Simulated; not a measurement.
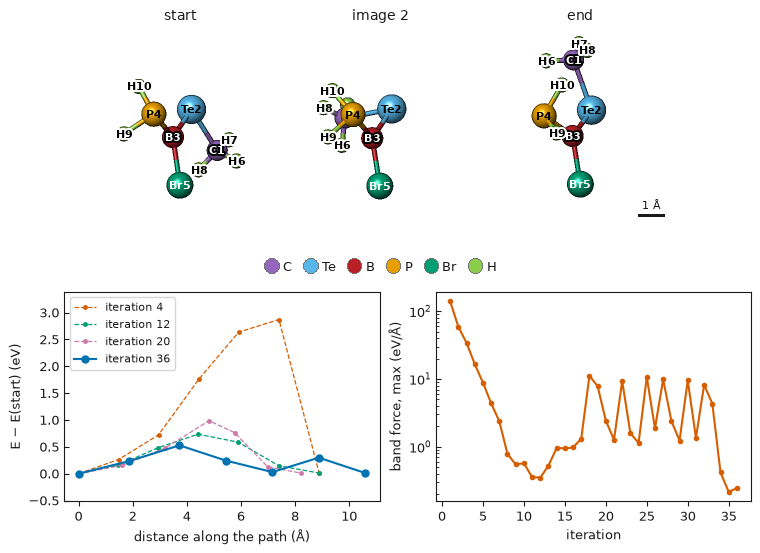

NEB run on CH₅BBrPTe. Images are numbered from 0 (start) to 6 (end). The plot follows the band through its iterations. Style: ball-and-stick. Shown from a free direction.

All numbers below come from RKS r2SCAN-D4/def2-SVP. Run with 5 movable images; climbing image; force threshold 0.03 eV/Å; iteration limit 36; spring constant 20.0 eV/Å²; starting path through a guess of the saddle point.

> How did the profile develop, and is the result final?

The result isn't final. The band hadn't converged when the run stopped after 36 iterations. The largest component of the band force went from 140 to 0.25 eV/Å. The barrier read from it is provisional, though the highest image hardly moved in the last two iterations. The first iteration put the highest image at 41.91 eV. Forward barrier 0.53 eV, backward barrier 0.52 eV, with image 2 at the top; the reaction energy is +0.01 eV. The profile has 2 maxima (images 2, 5) with a dip at image 4 (+0.03 eV), which on an unconverged band is provisional.

The run took 20 min on 2 threads of Arm Neoverse V1, on a shared host, peak memory 0.22 GiB.
